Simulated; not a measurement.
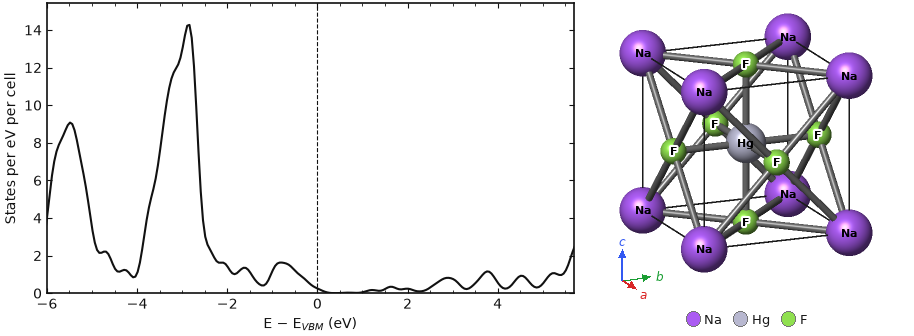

Density of states of NaHgF₃, space group P4/mmm, 5 atoms in the cell, cubic perovskite type, epitaxial (xy) strain −2.0%, beside the structure. Level of theory: DFT, r2SCAN, plane waves, PAW, no spin polarisation, 6×6×6 k mesh, 500 eV cutoff. Energies are counted from the top of the valence band. The curve is built from the levels of the k mesh with Gaussians 0.3 eV wide, which also blur the band edges.

There is a gap; over the k points computed it is 0.69 eV (indirect; the smallest direct gap is 3.82 eV). Within the window shown, the tallest peak of the filled states lies 2.8 eV under the valence-band top, at about 14 states per eV and cell.

Spin-orbit coupling is left out, which matters for Hg.

Cost: the r2SCAN single point behind this (5 atoms in its input) took 6.7 s of wall time on 4 threads of AMD EPYC (Zen 3). The host was shared, and the program was a development build.
